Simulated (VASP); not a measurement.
## Run report: Ga2GeSe2, geometry relaxation (part 1 of 4)

System: Ga2GeSe2 (5 atoms in the cell).
Method: Kohn-Sham DFT of a periodic cell, PBE, VASP PAW PBE potentials, recommended, no spin polarisation (VASP 6.6.1).

The structure was built on a prototype by a generator; it need not be a known phase. The run did not end well.

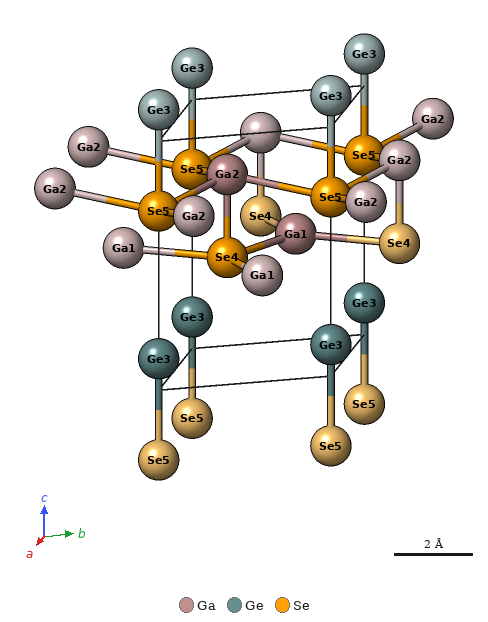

**Figure 1.** The starting structure (ball-and-stick view of the cell of the calculation, seen slightly off an axis; neighbours outside the cell are drawn fainter; atoms are numbered from 1 in the order of the input). An atom can appear more than once, as a periodic image.

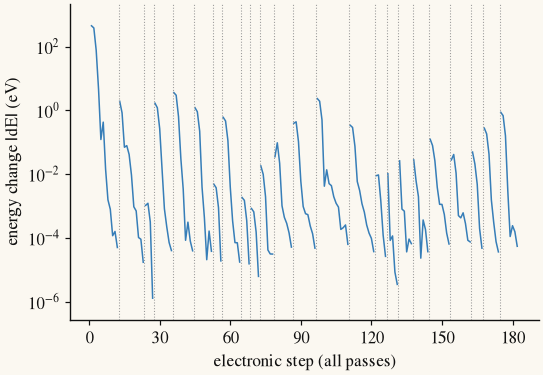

**Figure 2.** Convergence of the self-consistent field: energy change |dE| against the electronic step. Each stretch between dotted lines is the SCF of one geometry step of a relaxation. The 24 ionic steps take 4 to 14 electronic steps each. The density is held fixed in the first few steps, and dE rises again when its update begins.

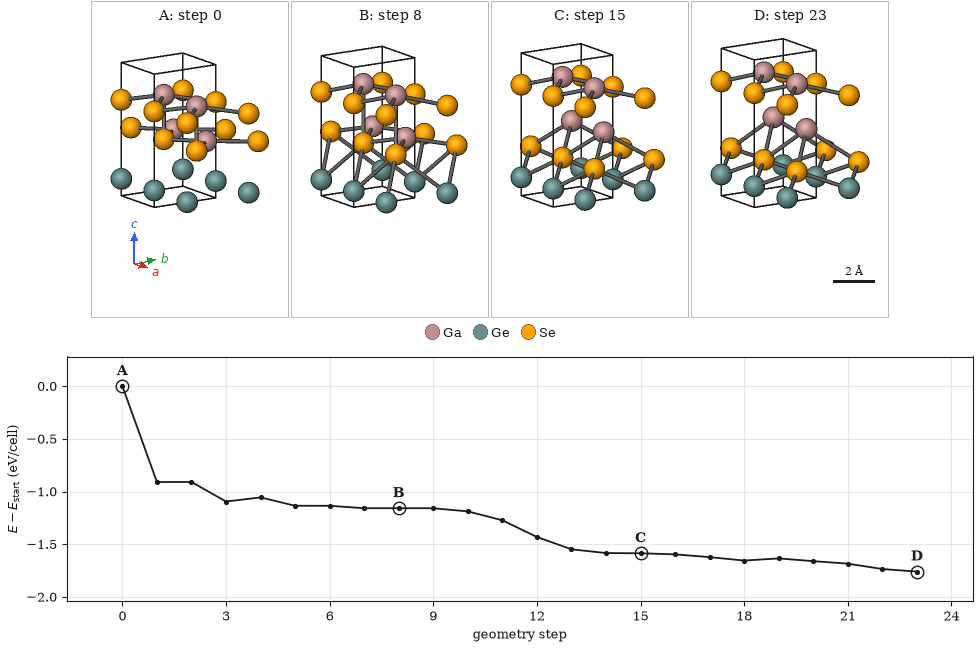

**Figure 3.** Frames of the relaxation (ball-and-stick view of the cell of the calculation, repeated 2 × 1 × 1, with bonded neighbours outside it, seen slightly off an axis) above the curves, on which the letters mark them (steps are counted from 0).

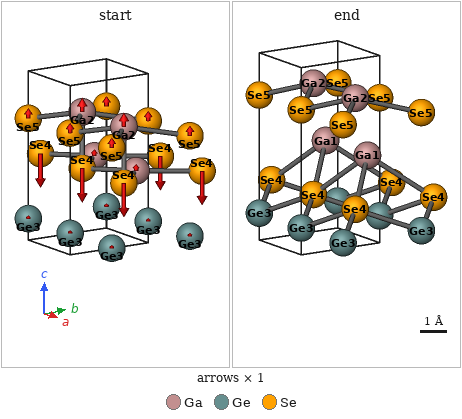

**Figure 4.** Before (left) and after (right) the relaxation, at one scale (ball-and-stick view of the cell of the calculation, repeated 2 × 1 × 1, with bonded neighbours outside it, seen slightly off an axis). The red arrows give the displacements (without the part carried along by the change of the cell), at true length. The relaxation stopped without meeting its thresholds, so the last structure isn't shown to be converged. The energy falls by 1.760 eV per cell of the calculation in 23 geometry steps. The largest force component goes from 4.6 to 0.19 eV/Å. The largest move relative to the cell is that of Se4, 1.34 Å. Largest moves by element: Se 1.34 Å, Ga 0.56 Å, Ge 0.12 Å. The volume changes by +11.4 %, with a = b 4.700 → 4.714 Å (+0.3 %), c 6.587 → 7.292 Å (+10.7 %). Among the contacts that change: Ga2–Se4 2.198 → 4.333 Å, Ge3–Se4 3.485 → 2.884 Å, Ga1–Se4 2.717 → 3.238 Å, Ga2–Se5 2.755 → 2.806 Å. Bonds break: Ga2–Se4 (2.20 → 4.33 Å). Among the angles that change: Ga1–Se4–Ga1 119.8° → 93.4°, Se4–Ga1–Se4 119.8° → 93.4°, Ga2–Se5–Ge3 80.1° → 75.9°. The space group stays P3m1 (No. 156). (Atoms are counted from 1 in the order of the input.)

The input and output of the run follow.

### INCAR
```
SYSTEM = Ga2GeSe2
PREC = Normal
ENCUT = 520
EDIFF = 1E-4
ISMEAR = 0
SIGMA = 0.15
LREAL = .FALSE.
LASPH = .TRUE.
NELM = 60
ALGO = Fast
ISIF = 3
LWAVE = .FALSE.
LCHARG = .FALSE.
GGA = PE
IBRION = 2
NSW = 24
EDIFFG = -0.08
```

### KPOINTS
```
regular mesh
0
G
  4 4 2
  0 0 0
```

### POSCAR
```
Ga2GeSe2
1.0
    4.7003025200      0.0000000000      0.0000000000
   -2.3501512600      4.0705813900      0.0000000000
    0.0000000000      0.0000000000      6.5869322500
Ga Ge Se
2 1 2
Direct
    0.3333333300      0.6666666700      0.4789977500
    0.6666666700      0.3333333300      0.7921653700
    0.0000000000      0.0000000000      0.1265454300
    0.6666666700      0.3333333300      0.4584614600
    0.0000000000      0.0000000000      0.7200684400
```

Command:
```bash
cat potpaw_PBE.64/Ga_d/POTCAR potpaw_PBE.64/Ge_d/POTCAR potpaw_PBE.64/Se/POTCAR > POTCAR
mpirun -np 1 vasp_std > vasp.out
```

### OSZICAR
```
N       E                     dE             d eps       ncg     rms          rms(c)
DAV:   1     0.449973042795E+03    0.44997E+03   -0.25061E+04   560   0.296E+03
DAV:   2     0.654584726386E+02   -0.38451E+03   -0.37659E+03   510   0.729E+02
DAV:   3    -0.112747566943E+02   -0.76733E+02   -0.75299E+02   595   0.192E+02
DAV:   4    -0.159268211299E+02   -0.46521E+01   -0.46298E+01   597   0.534E+01
DAV:   5    -0.160485221599E+02   -0.12170E+00   -0.12164E+00   598   0.862E+00    0.646E+00
RMM:   6    -0.156216636916E+02    0.42686E+00   -0.92073E-01   624   0.456E+00    0.363E+00
RMM:   7    -0.156074036524E+02    0.14260E-01   -0.17798E-01   675   0.215E+00    0.201E+00
RMM:   8    -0.156058465499E+02    0.15571E-02   -0.47040E-02   671   0.135E+00    0.247E-01
RMM:   9    -0.156066366940E+02   -0.79014E-03   -0.17532E-02   717   0.698E-01    0.101E-01
RMM:  10    -0.156067535039E+02   -0.11681E-03   -0.38873E-03   613   0.355E-01    0.439E-02
RMM:  11    -0.156069121006E+02   -0.15860E-03   -0.14962E-03   470   0.158E-01    0.191E-02
RMM:  12    -0.156069619582E+02   -0.49858E-04   -0.52714E-04   395   0.101E-01
   1 F= -.15606962E+02 E0= -.15589925E+02  d E =-.156070E+02
       N       E                     dE             d eps       ncg     rms          rms(c)
DAV:   1    -0.175280049845E+02   -0.19211E+01   -0.47627E+02   559   0.257E+02    0.146E+01
RMM:   2    -0.166947367190E+02    0.83327E+00   -0.41865E+01   638   0.588E+01    0.621E+00
RMM:   3    -0.166251348612E+02    0.69602E-01   -0.99743E+00   663   0.249E+01    0.437E+00
RMM:   4    -0.165469345598E+02    0.78200E-01   -0.20272E+00   752   0.996E+00    0.246E+00
RMM:   5    -0.165055937656E+02    0.41341E-01   -0.38488E-01   730   0.468E+00    0.255E-01
RMM:   6    -0.165149082787E+02   -0.93145E-02   -0.11349E-01   804   0.202E+00    0.214E-01
RMM:   7    -0.165158543445E+02   -0.94607E-03   -0.17587E-02   792   0.805E-01    0.809E-02
RMM:   8    -0.165165539125E+02   -0.69957E-03   -0.87712E-03   705   0.410E-01    0.388E-02
RMM:   9    -0.165166566305E+02   -0.10272E-03   -0.15456E-03   561   0.204E-01    0.258E-02
RMM:  10    -0.165167472561E+02   -0.90626E-04   -0.10874E-03   394   0.129E-01    0.655E-03
RMM:  11    -0.165167644046E+02   -0.17149E-04   -0.24855E-04   340   0.834E-02
   2 F= -.16516764E+02 E0= -.16511593E+02  d E =-.909802E+00
       N       E                     dE             d eps       ncg     rms          rms(c)
DAV:   1    -0.165177899084E+02   -0.10427E-02   -0.12429E-01   604   0.267E+00    0.268E-01
RMM:   2    -0.165165750688E+02    0.12148E-02   -0.62865E-03   640   0.754E-01    0.131E-01
RMM:   3    -0.165162601931E+02    0.31488E-03   -0.21695E-03   648   0.390E-01    0.376E-02
RMM:   4    -0.165162614730E+02   -0.12800E-05   -0.59105E-04   438   0.167E-01
   3 F= -.16516261E+02 E0= -.16511084E+02  d E =-.909300E+00
       N       E                     dE             d eps       ncg     rms          rms(c)
DAV:   1    -0.181881157851E+02   -0.16719E+01   -0.33456E+01   708   0.598E+01    0.745E+00
RMM:   2    -0.169828132712E+02    0.12053E+01   -0.31802E+00   590   0.176E+01    0.340E+00
RMM:   3    -0.167167409728E+02    0.26607E+00   -0.99369E-01   621   0.815E+00    0.866E-01
RMM:   4    -0.167023174120E+02    0.14424E-01   -0.18950E-01   708   0.329E+00    0.505E-01
RMM:   5    -0.167014962433E+02    0.82117E-03   -0.32298E-02   737   0.148E+00    0.239E-01
RMM:   6    -0.167017191180E+02   -0.22287E-03   -0.81175E-03   713   0.807E-01    0.366E-02
RMM:   7    -0.167017908387E+02   -0.71721E-04   -0.22588E-03   674   0.373E-01    0.364E-02
RMM:   8    -0.167018307560E+02   -0.39917E-04   -0.51774E-04   429   0.192E-01
   4 F= -.16701831E+02 E0= -.16697975E+02  d E =-.185569E+00
       N       E                     dE             d eps       ncg     rms          rms(c)
DAV:   1    -0.203123930790E+02   -0.36106E+01   -0.78008E+01   693   0.916E+01    0.120E+01
RMM:   2    -0.173331516056E+02    0.29792E+01   -0.86895E+00   593   0.289E+01    0.534E+00
RMM:   3    -0.166962818252E+02    0.63687E+00   -0.22356E+00   623   0.114E+01    0.148E+00
RMM:   4    -0.166657646665E+02    0.30517E-01   -0.50483E-01   719   0.533E+00    0.924E-01
RMM:   5    -0.166624142748E+02    0.33504E-02   -0.72809E-02   761   0.226E+00    0.459E-01
RMM:   6    -0.166624981341E+02   -0.83859E-04   -0.20998E-02   775   0.118E+00    0.696E-02
RMM:   7    -0.166628091560E+02   -0.31102E-03   -0.49898E-03   756   0.501E-01    0.614E-02
RMM:   8    -0.166628887691E+02   -0.79613E-04   -0.11926E-03   573   0.255E-01    0.160E-02
RMM:   9    -0.166629280674E+02   -0.39298E-04   -0.51138E-04   368   0.140E-01
   5 F= -.16662928E+02 E0= -.16660322E+02  d E =-.146667E+00
       N       E                     dE             d eps       ncg     rms          rms(c)
DAV:   1    -0.178744811336E+02   -0.12116E+01   -0.30259E+01   644   0.745E+01    0.656E+00
RMM:   2    -0.169687307957E+02    0.90575E+00   -0.28028E+00   607   0.178E+01    0.316E+00
RMM:   3    -0.167463007852E+02    0.22243E+00   -0.11174E+00   627   0.101E+01    0.605E-01
RMM:   4    -0.167423783835E+02    0.39224E-02   -0.24138E-01   709   0.354E+00    0.354E-01
RMM:   5    -0.167419478311E+02    0.43055E-03   -0.33914E-02   762   0.134E+00    0.188E-01
RMM:   6    -0.167419684776E+02   -0.20646E-04   -0.74441E-03   688   0.758E-01    0.673E-02
RMM:   7    -0.167421321216E+02   -0.16364E-03   -0.24068E-03   636   0.347E-01    0.262E-02
RMM:   8    -0.167421700690E+02   -0.37947E-04   -0.56520E-04   444   0.173E-01
   6 F= -.16742170E+02 E0= -.16738948E+02  d E =-.225909E+00
       N       E                     dE             d eps       ncg     rms          rms(c)
DAV:   1    -0.167469803310E+02   -0.48482E-02   -0.11177E-01   616   0.400E+00    0.420E-01
RMM:   2    -0.167432505471E+02    0.37298E-02   -0.10763E-02   600   0.110E+00    0.197E-01
RMM:   3    -0.167423651709E+02    0.88538E-03   -0.38393E-03   608   0.568E-01    0.410E-02
RMM:   4    -0.167423462393E+02    0.18932E-04   -0.83126E-04   480   0.227E-01
   7 F= -.16742346E+02 E0= -.16739176E+02  d E =-.226085E+00
       N       E                     dE             d eps       ncg     rms          rms(c)
DAV:   1    -0.173463881690E+02   -0.60402E+00   -0.11950E+01   651   0.462E+01    0.457E+00
RMM:   2    -0.168826093295E+02    0.46378E+00   -0.11004E+00   609   0.113E+01    0.218E+00
RMM:   3    -0.167697557209E+02    0.11285E+00   -0.48676E-01   623   0.650E+00    0.425E-01
RMM:   4    -0.167658036021E+02    0.39521E-02   -0.90440E-02   710   0.221E+00    0.271E-01
RMM:   5    -0.167654620780E+02    0.34152E-03   -0.15942E-02   768   0.908E-01    0.148E-01
RMM:   6    -0.167653911273E+02    0.70951E-04   -0.36548E-03   648   0.573E-01    0.375E-02
RMM:   7    -0.167654612612E+02   -0.70134E-04   -0.12850E-03   533   0.254E-01    0.200E-02
RMM:   8    -0.167654787055E+02   -0.17444E-04   -0.28673E-04   370   0.136E-01
   8 F= -.16765479E+02 E0= -.16762310E+02  d E =-.231325E-01
       N       E                     dE             d eps       ncg     rms          rms(c)
DAV:   1    -0.167673126142E+02   -0.18514E-02   -0.36810E-02   665   0.239E+00    0.261E-01
RMM:   2    -0.167658123002E+02    0.15003E-02   -0.37635E-03   597   0.651E-01    0.123E-01
RMM:   3    -0.167654630279E+02    0.34927E-03   -0.14950E-03   580   0.353E-01    0.254E-02
RMM:   4    -0.167654476542E+02    0.15374E-04   -0.32351E-04   355   0.148E-01
   9 F= -.16765448E+02 E0= -.16762273E+02  d E =-.231014E-01
       N       E                     dE             d eps       ncg     rms          rms(c)
DAV:   1    -0.167662998839E+02   -0.83686E-03   -0.15462E-02   658   0.153E+00    0.172E-01
RMM:   2    -0.167656458832E+02    0.65400E-03   -0.15234E-03   567   0.412E-01    0.803E-02
RMM:   3    -0.167654936476E+02    0.15224E-03   -0.59785E-04   511   0.228E-01    0.157E-02
RMM:   4    -0.167654874623E+02    0.61853E-05   -0.11021E-04   273   0.881E-02
  10 F= -.16765487E+02 E0= -.16762316E+02  d E =-.231412E-01
       N       E                     dE             d eps       ncg     rms          rms(c)
DAV:   1    -0.167835210970E+02   -0.18027E-01   -0.28284E+00   496   0.876E+00    0.442E-01
RMM:   2    -0.167933961937E+02   -0.98751E-02   -0.11897E-01   660   0.200E+00    0.163E-01
RMM:   3    -0.167953425049E+02   -0.19463E-02   -0.26775E-02   766   0.995E-01    0.124E-01
RMM:   4    -0.167953842752E+02   -0.41770E-04   -0.39147E-03   721   0.409E-01    0.575E-02
RMM:   5    -0.167954155552E+02   -0.31280E-04   -0.10842E-03   569   0.217E-01    0.146E-02
RMM:   6    -0.167954465903E+02   -0.31035E-04   -0.53867E-04   380   0.122E-01
  11 F= -.16795447E+02 E0= -.16792673E+02  d E =-.299591E-01
       N       E                     dE             d eps       ncg     rms          rms(c)
DAV:   1    -0.167602949843E+02    0.35121E-01   -0.25278E+01   496   0.264E+01    0.145E+00
RMM:   2    -0.168563612692E+02   -0.96066E-01   -0.11404E+00   633   0.664E+00    0.497E-01
RMM:   3    -0.168781469521E+02   -0.21786E-01   -0.28358E-01   775   0.332E+00    0.440E-01
RMM:   4    -0.168791597597E+02   -0.10128E-02   -0.40996E-02   808   0.130E+00    0.194E-01
RMM:   5    -0.168795997199E+02   -0.43996E-03   -0.10273E-02   744   0.662E-01    0.585E-02
RMM:   6    -0.168798846739E+02   -0.28495E-03   -0.47640E-03   674   0.337E-01    0.225E-02
RMM:   7    -0.168800278034E+02   -0.14313E-03   -0.16902E-03   509   0.187E-01    0.140E-02
RMM:   8    -0.168800790385E+02   -0.51235E-04   -0.60927E-04   359   0.108E-01
  12 F= -.16880079E+02 E0= -.16877174E+02  d E =-.114592E+00
       N       E                     dE             d eps       ncg     rms          rms(c)
DAV:   1    -0.164877043856E+02    0.39232E+00   -0.99058E+01   496   0.543E+01    0.423E+00
RMM:   2    -0.169254330845E+02   -0.43773E+00   -0.52105E+00   615   0.153E+01    0.106E+00
RMM:   3    -0.170300234282E+02   -0.10459E+00   -0.13127E+00   765   0.723E+00    0.127E+00
RMM:   4    -0.170359753448E+02   -0.59519E-02   -0.19038E-01   801   0.272E+00    0.648E-01
RMM:   5    -0.170369399883E+02   -0.96464E-03   -0.52713E-02   772   0.140E+00    0.284E-01
RMM:   6    -0.170375135023E+02   -0.57351E-03   -0.20000E-02   739   0.667E-01    0.118E-01
RMM:   7    -0.170380480179E+02   -0.53452E-03   -0.10178E-02   671   0.367E-01    0.606E-02
RMM:   8    -0.170382847141E+02   -0.23670E-03   -0.39878E-03   557   0.209E-01    0.299E-02
RMM:   9    -0.170384199475E+02   -0.13523E-03   -0.14496E-03   450   0.133E-01    0.221E-02
RMM:  10    -0.170384674456E+02   -0.47498E-04   -0.82245E-04   362   0.898E-02
  13 F= -.17038467E+02 E0= -.17027965E+02  d E =-.272980E+00
       N       E                     dE             d eps       ncg     rms          rms(c)
DAV:   1    -0.146980739395E+02    0.23403E+01   -0.39452E+02   551   0.126E+02    0.197E+01
RMM:   2    -0.166317195492E+02   -0.19336E+01   -0.24547E+01   625   0.325E+01    0.217E+00
RMM:   3    -0.171331978909E+02   -0.50148E+00   -0.58494E+00   727   0.142E+01    0.578E+00
RMM:   4    -0.171373708842E+02   -0.41730E-02   -0.73343E-01   796   0.547E+00    0.285E+00
RMM:   5    -0.171510199155E+02   -0.13649E-01   -0.29499E-01   723   0.282E+00    0.155E+00
RMM:   6    -0.171459731309E+02    0.50468E-02   -0.10527E-01   731   0.137E+00    0.300E-01
RMM:   7    -0.171503100672E+02   -0.43369E-02   -0.58603E-02   736   0.693E-01    0.798E-02
RMM:   8    -0.171522678862E+02   -0.19578E-02   -0.24268E-02   651   0.385E-01    0.195E-01
RMM:   9    -0.171534858523E+02   -0.12180E-02   -0.12256E-02   547   0.221E-01    0.558E-02
RMM:  10    -0.171544095743E+02   -0.92372E-03   -0.10178E-02   500   0.172E-01    0.134E-01
RMM:  11    -0.171545934887E+02   -0.18391E-03   -0.26828E-03   374   0.115E-01    0.141E-02
RMM:  12    -0.171548013690E+02   -0.20788E-03   -0.22257E-03   335   0.757E-02    0.124E-02
RMM:  13    -0.171550554112E+02   -0.25404E-03   -0.26008E-03   305   0.569E-02    0.770E-03
RMM:  14    -0.171551181292E+02   -0.62718E-04   -0.66907E-04   274   0.458E-02
  14 F= -.17155118E+02 E0= -.17139514E+02  d E =-.389631E+00
       N       E                     dE             d eps       ncg     rms          rms(c)
DAV:   1    -0.168138914242E+02    0.34116E+00   -0.63581E+01   533   0.459E+01    0.297E+00
RMM:   2    -0.171049079989E+02   -0.29102E+00   -0.35850E+00   611   0.130E+01    0.766E-01
RMM:   3    -0.171797874200E+02   -0.74879E-01   -0.87114E-01   752   0.628E+00    0.938E-01
RMM:   4    -0.171856264519E+02   -0.58390E-02   -0.14852E-01   731   0.270E+00    0.353E-01
```

Cost: the PBE cell relaxation behind this (5 atoms in its input) lasted 6.6 min of wall time on one MPI rank of Intel Xeon Platinum 8488C (Sapphire Rapids). The host was shared, so the time is rough.
